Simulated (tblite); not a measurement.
## Saddle-point search, with input and output: C4H11GeNO

C4H11GeNO, computed with GFN2-xTB saddle search (eigenvector following) and harmonic vibrations, gas phase (tblite 0.8.0).

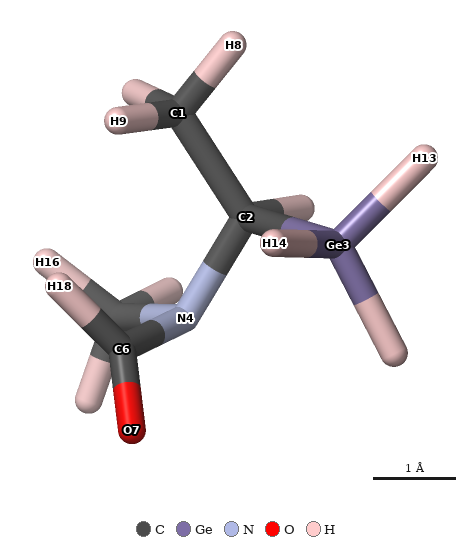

The input geometry (stick view, seen at a tilt; atoms are numbered from 1 in the order of the input). Sticks mark near contacts. Bond lengths as drawn: C–C 1.52 Å, C–Ge 1.99 Å, C–H 1.09 to 1.11 Å, C–N 1.42 to 1.46 Å, C–O 1.19 Å and Ge–H 1.49 to 1.50 Å.

Input:
```
{"job": {"xc": "GFN2-xTB", "basis": "xTB", "kind": "saddle"}, "charge": 0, "multiplicity": 1}
C     -1.483698     2.104826     2.362212
C     -1.755706     1.003028     1.343709
Ge    -3.228576     1.480711     0.093007
N     -0.624045     0.586506     0.512345
C      0.530371     0.099878     1.256537
C     -0.254816     1.613798    -0.395273
O     -0.285814     1.554325    -1.586448
H     -2.415931     2.360664     2.865560
H     -1.102984     2.997231     1.868693
H     -0.763425     1.787064     3.114474
H     -2.061749     0.095464     1.880025
H     -3.372954     0.443904    -0.972174
H     -4.530005     1.575488     0.828120
H     -3.016247     2.803735    -0.568776
H      0.190947    -0.666734     1.951470
H      1.052047     0.888660     1.810736
H      1.227418    -0.350409     0.548999
H      0.091421     2.523162     0.137752
```

The first line tells a small driver script what to run in tblite; the rest is the geometry in Å.

Machine: 1 CPU thread, shared host.

Run as:
```bash
OMP_NUM_THREADS=1 python <driver script> task.json out
```

The program's output:
```
step      E/eV     max force
  0    -627.13315   0.5736
  1    -627.15532   0.2392
  2    -627.15721   0.0773
  3    -627.15274   0.2957
  4    -627.15742   0.0086
  5    -627.15759   0.0294
  6    -627.15758   0.0055
  7    -627.15761   0.0046
  8    -627.15761   0.0000
lowest wavenumbers (cm-1): -274.0 54.6 113.6 134.9 187.3 195.0
```

Trajectory as extended XYZ (Å, eV, eV/Å), 6 of the 9 frames kept, from step=0 to step=8:
```
18
Properties=species:S:1:pos:R:3:forces:R:3 step=0 energy=-627.13315
C    -1.4837    2.1048    2.3622    0.0690   0.0070   0.0440
C    -1.7557    1.0030    1.3437    0.0590  -0.0720  -0.1670
Ge   -3.2286    1.4807    0.0930   -0.0760  -0.1580  -0.2360
N    -0.6240    0.5865    0.5123   -0.1090  -0.1820  -0.1760
C     0.5304    0.0999    1.2565   -0.1020   0.0190  -0.2000
C    -0.2548    1.6138   -0.3953    0.0600  -0.0260   0.0220
O    -0.2858    1.5543   -1.5864   -0.1400  -0.2000   0.5190
H    -2.4159    2.3607    2.8656    0.0330  -0.0030  -0.0180
H    -1.1030    2.9972    1.8687   -0.0540   0.0570   0.0660
H    -0.7634    1.7871    3.1145    0.0060   0.0120   0.0260
H    -2.0617    0.0955    1.8800   -0.0060   0.0310   0.0100
H    -3.3730    0.4439   -0.9722    0.0240   0.0580   0.0690
H    -4.5300    1.5755    0.8281   -0.0050   0.0170   0.0410
H    -3.0162    2.8037   -0.5688    0.0270   0.0290   0.0420
H     0.1909   -0.6667    1.9515   -0.0020   0.0300  -0.0110
H     1.0520    0.8887    1.8107    0.0320   0.0570   0.0330
H     1.2274   -0.3504    0.5490   -0.0090   0.0030   0.0260
H     0.0914    2.5232    0.1378    0.1940   0.3200  -0.0920
18
Properties=species:S:1:pos:R:3:forces:R:3 step=2 energy=-627.15721
C    -1.4857    2.1310    2.3792    0.0070  -0.0060  -0.0040
C    -1.7577    1.0244    1.3606    0.0000  -0.0050   0.0010
Ge   -3.2217    1.4685    0.0801   -0.0110  -0.0060  -0.0090
N    -0.6382    0.6035    0.5255    0.0170   0.0060   0.0000
C     0.5144    0.0743    1.2343   -0.0040   0.0070  -0.0080
C    -0.2507    1.6195   -0.3773   -0.0040   0.0020  -0.0530
O    -0.2346    1.4813   -1.5600    0.0140  -0.0030   0.0760
H    -2.4004    2.3208    2.9382   -0.0060  -0.0030   0.0070
H    -1.1939    3.0594    1.8916   -0.0040   0.0070  -0.0030
H    -0.7070    1.8454    3.0851    0.0040  -0.0020  -0.0030
H    -2.0594    0.1242    1.9107    0.0000   0.0000  -0.0020
H    -3.2904    0.4522   -1.0034   -0.0010   0.0140   0.0150
H    -4.5460    1.5257    0.7824    0.0100   0.0020  -0.0030
H    -3.0066    2.8200   -0.5254   -0.0030  -0.0050   0.0000
H     0.1689   -0.6809    1.9381   -0.0030  -0.0030   0.0020
H     1.0779    0.8442    1.7806   -0.0070  -0.0050  -0.0060
H     1.1793   -0.3973    0.5108   -0.0040   0.0060   0.0020
H     0.0483    2.5851    0.0998   -0.0050  -0.0060  -0.0130
18
Properties=species:S:1:pos:R:3:forces:R:3 step=3 energy=-627.15274
C    -1.4906    2.1537    2.3678    0.0140   0.1490   0.1160
C    -1.7583    1.0350    1.3617    0.0100   0.0120   0.0050
Ge   -3.2319    1.4568    0.0850    0.0110   0.0000   0.0180
N    -0.6405    0.6174    0.5239    0.0250  -0.0380   0.0060
C     0.4997    0.0529    1.2267   -0.0180   0.0170   0.0040
C    -0.2206    1.6363   -0.3617   -0.0110  -0.0360   0.1370
O    -0.1941    1.5108   -1.5428   -0.0080  -0.0320  -0.1830
H    -2.3910    2.2880    2.9800    0.2370   0.0020  -0.1300
H    -1.2780    3.1047    1.8621   -0.0480  -0.2440   0.1600
H    -0.6529    1.9063    3.0322   -0.2100   0.0870  -0.1480
H    -2.0471    0.1367    1.9216    0.0030   0.0060  -0.0080
H    -3.2917    0.4341   -0.9893   -0.0040  -0.0170  -0.0170
H    -4.5552    1.5071    0.7862   -0.0090   0.0030   0.0070
H    -3.0298    2.8041   -0.5302    0.0060   0.0130  -0.0070
H     0.1395   -0.7167    1.9077   -0.0030   0.0120  -0.0050
H     1.0706    0.7998    1.7972   -0.0080  -0.0110  -0.0080
H     1.1626   -0.4083    0.4953    0.0080  -0.0010  -0.0060
H     0.1055    2.5826    0.1275    0.0050   0.0770   0.0590
18
Properties=species:S:1:pos:R:3:forces:R:3 step=5 energy=-627.15759
C    -1.4915    2.1373    2.3688    0.0100   0.0000  -0.0020
C    -1.7578    1.0259    1.3540   -0.0010  -0.0060  -0.0020
Ge   -3.2313    1.4606    0.0821    0.0020  -0.0060  -0.0060
N    -0.6353    0.6108    0.5204    0.0120   0.0120   0.0060
C     0.5086    0.0672    1.2322   -0.0020   0.0020   0.0010
C    -0.2270    1.6343   -0.3659    0.0040  -0.0150   0.0250
O    -0.2175    1.5122   -1.5493   -0.0120   0.0190  -0.0170
H    -2.3955    2.2961    2.9545   -0.0030   0.0000   0.0050
H    -1.2433    3.0761    1.8762   -0.0010  -0.0010   0.0000
H    -0.6842    1.8740    3.0512   -0.0050   0.0020  -0.0010
H    -2.0518    0.1246    1.9063   -0.0020   0.0030   0.0020
H    -3.3293    0.4237   -0.9784    0.0010   0.0040   0.0050
H    -4.5428    1.5482    0.8040    0.0020  -0.0010  -0.0040
H    -3.0115    2.7958   -0.5550    0.0020   0.0020   0.0000
H     0.1541   -0.7015    1.9172    0.0020   0.0050  -0.0010
H     1.0676    0.8250    1.7996   -0.0050  -0.0030  -0.0060
H     1.1808   -0.3913    0.5070   -0.0020   0.0020   0.0040
H     0.1040    2.5823    0.1260    0.0000  -0.0190  -0.0080
18
Properties=species:S:1:pos:R:3:forces:R:3 step=6 energy=-627.15758
C    -1.4888    2.1317    2.3750    0.0000   0.0030   0.0020
C    -1.7584    1.0239    1.3572    0.0000   0.0010   0.0000
Ge   -3.2253    1.4668    0.0801    0.0000   0.0010   0.0000
N    -0.6368    0.6060    0.5236   -0.0010  -0.0010   0.0000
C     0.5120    0.0728    1.2346    0.0000   0.0000   0.0000
C    -0.2406    1.6241   -0.3731    0.0000   0.0010  -0.0020
O    -0.2264    1.4915   -1.5557    0.0010  -0.0010   0.0020
H    -2.3964    2.3005    2.9529    0.0050  -0.0010  -0.0020
H    -1.2254    3.0681    1.8854   -0.0020  -0.0040   0.0030
H    -0.6910    1.8586    3.0645   -0.0030   0.0020  -0.0030
H    -2.0573    0.1230    1.9074    0.0000   0.0000   0.0000
H    -3.3088    0.4425   -0.9931    0.0000   0.0000   0.0000
H    -4.5436    1.5400    0.7905    0.0000   0.0000   0.0000
H    -3.0050    2.8109   -0.5386    0.0000   0.0000   0.0000
H     0.1630   -0.6854    1.9336    0.0000   0.0000   0.0000
H     1.0741    0.8394    1.7863    0.0000   0.0000   0.0010
H     1.1793   -0.3959    0.5116    0.0000   0.0000   0.0000
H     0.0716    2.5827    0.1088    0.0000   0.0010   0.0010
18
Properties=species:S:1:pos:R:3:forces:R:3 step=8 energy=-627.15761
C    -1.4896    2.1341    2.3735    0.0000   0.0000   0.0000
C    -1.7582    1.0249    1.3570    0.0000   0.0000   0.0000
Ge   -3.2263    1.4646    0.0803    0.0000   0.0000   0.0000
N    -0.6367    0.6078    0.5229    0.0000   0.0000   0.0000
C     0.5104    0.0699    1.2332    0.0000   0.0000   0.0000
C    -0.2371    1.6279   -0.3700    0.0000   0.0000   0.0000
O    -0.2220    1.4991   -1.5529    0.0000   0.0000   0.0000
H    -2.3941    2.2958    2.9580    0.0000   0.0000   0.0000
H    -1.2367    3.0726    1.8827    0.0000   0.0000   0.0000
H    -0.6850    1.8667    3.0572    0.0000   0.0000   0.0000
H    -2.0554    0.1240    1.9082    0.0000   0.0000   0.0000
H    -3.3136    0.4350   -0.9875    0.0000   0.0000   0.0000
H    -4.5435    1.5444    0.7920    0.0000   0.0000   0.0000
H    -3.0039    2.8049   -0.5457    0.0000   0.0000   0.0000
H     0.1593   -0.6910    1.9284    0.0000   0.0000   0.0000
H     1.0728    0.8333    1.7892    0.0000   0.0000   0.0000
H     1.1781   -0.3965    0.5091    0.0000   0.0000   0.0000
H     0.0777    2.5839    0.1156    0.0000   0.0000   0.0000
```

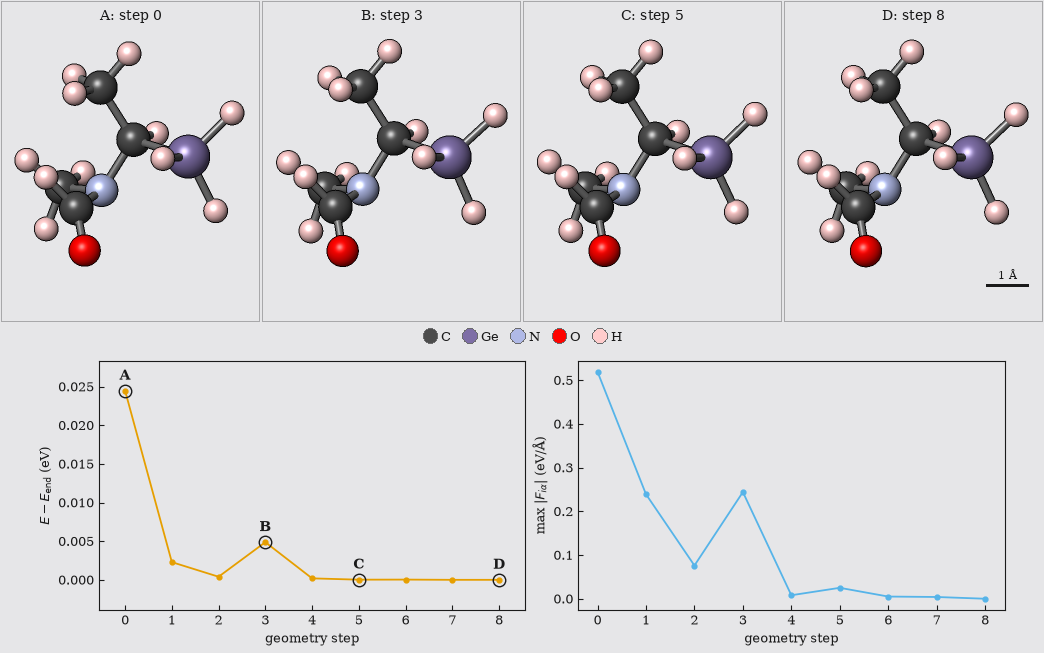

Frames of the saddle-point search (ball-and-stick view, seen at a tilt) above the curves, on which the letters mark them (steps are counted from 0).

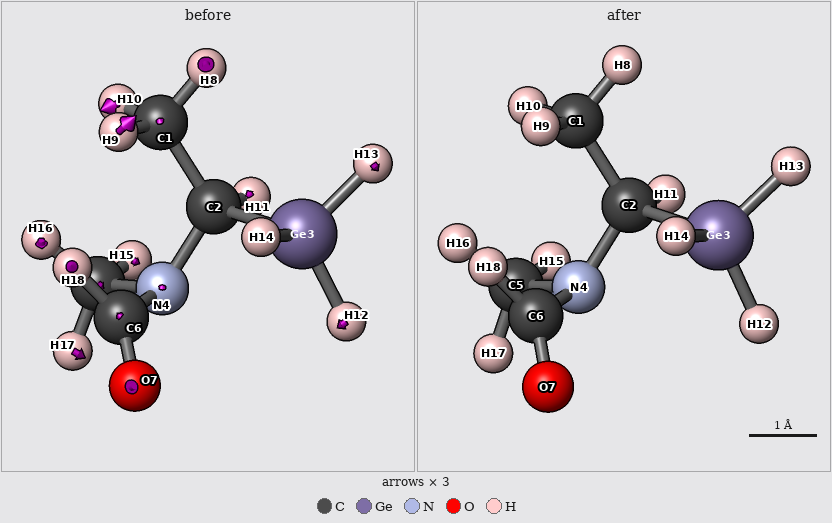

Before (left) and after (right) the saddle-point search, at one scale (ball-and-stick view, seen at a tilt). The pink arrows give the displacements, magnified 3 times. The energy falls by 0.024 eV in 8 geometry steps. The largest force component goes from 0.52 to under 0.0001 eV/Å. The largest move after the best rigid fit is that of H9, 0.15 Å. By element the largest moves are H 0.15 Å, O 0.09 Å, C 0.04 Å, N 0.03 Å, Ge 0.02 Å. Distances before and after: C6–H18 1.110 → 1.118 Å, Ge3–H12 1.493 → 1.486 Å, N4–C6 1.420 → 1.413 Å, C2–N4 1.465 → 1.459 Å. Among the angles that change: N4–C6–H18 111.5° → 115.0°, N4–C6–O7 126.5° → 123.6°. (Atoms are counted from 1 in the order of the input.)

Key numbers:

```tsv
quantity	value
outcome	converged
total energy	−627.1576 eV
point group	C1
wall time	4.3 s
peak memory	0.2 GiB
```

Hardware: one thread of Arm Neoverse V1. The machine was shared with other jobs.
